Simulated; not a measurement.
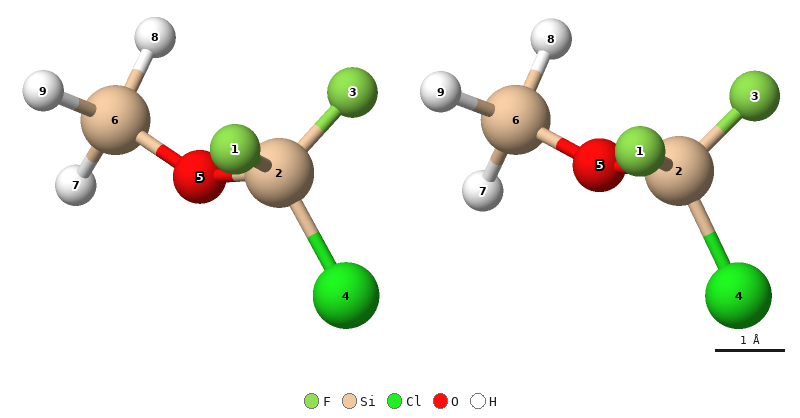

Two geometries of Si2H3OClF2, drawn at one scale. One is the start of a relaxation, the other its converged end. Style: ball-and-stick. Shown from a free direction.

These are results of RKS PBE0-D4/def2-TZVP, not measurements. (force threshold 0.005 eV/Å; at most 150 steps)

**Which of the two is the end point?**

The right one is the relaxed one. The start comes from PBE-D4/def2-SVP. The atom that moves furthest after the best rigid fit is O5 (0.18 Å). Largest moves by element: O 0.18 Å, Cl 0.15 Å, H 0.14 Å, F 0.08 Å, Si 0.03 Å. Near-neighbour distances that change, for instance: O5–Si6 1.688 → 1.645 Å, F1–Si2 1.616 → 1.574 Å, Si2–O5 1.627 → 1.587 Å, Si2–Cl4 2.036 → 2.011 Å. Among the angles between lasting bonds that change: Si2–O5–Si6 146.9° → 158.2°. After 10 accepted moves (11 points after the start) the energy has fallen by 3.08 kcal/mol. Largest force component: 1.2 eV/Å at the start, 0.00065 eV/Å at the end. The line search rejected the trial step at point 6 of the run, counted from 0. The run took about 100 core-seconds on a shared host.

Hardware: 4 threads of Intel Xeon Platinum 8259CL. The machine was shared, and the program was a development build.
